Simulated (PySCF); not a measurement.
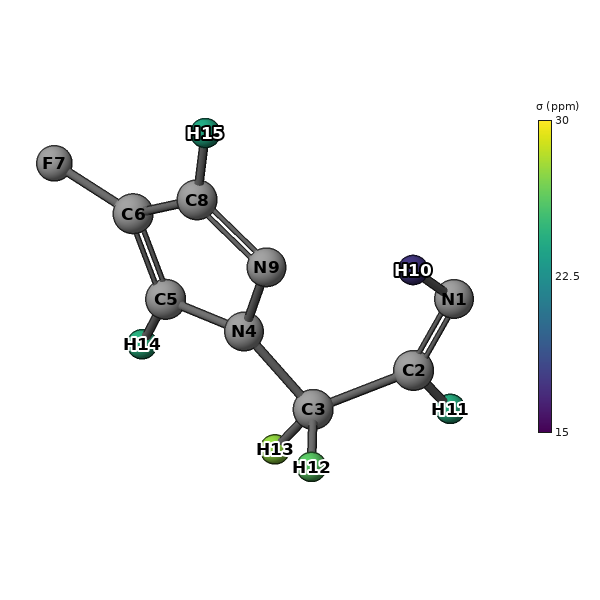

Atoms are coloured by their isotropic NMR shieldings (H only, the others grey). Geometry: a frame of a GFN2-xTB molecular-dynamics simulation, not a minimum. Properties computed with GIAO PBE0/pcSseg-1 NMR shielding, non-relativistic, gas phase (PySCF 2.14.0).

Q: Which H atom is the most shielded (lowest chemical shift)?

A: H13 (27.57 ppm).

Q: Which H atom is the least shielded (highest chemical shift)?

A: H10 (17.45 ppm).

Q: How wide is the range of H shifts?

A: 10.12 ppm.

Give the isotropic NMR shieldings of the H atoms atom by atom.

```json
{"atom": "H10", "σ (ppm)": "17.45"}
{"atom": "H11", "σ (ppm)": "24.32"}
{"atom": "H12", "σ (ppm)": "26.16"}
{"atom": "H13", "σ (ppm)": "27.57"}
{"atom": "H14", "σ (ppm)": "24.48"}
{"atom": "H15", "σ (ppm)": "24.08"}
```

The PBE0/pcSseg-1 NMR shielding run behind this (15 atoms in its input) took 62 s of wall time on one thread (processor not recorded).
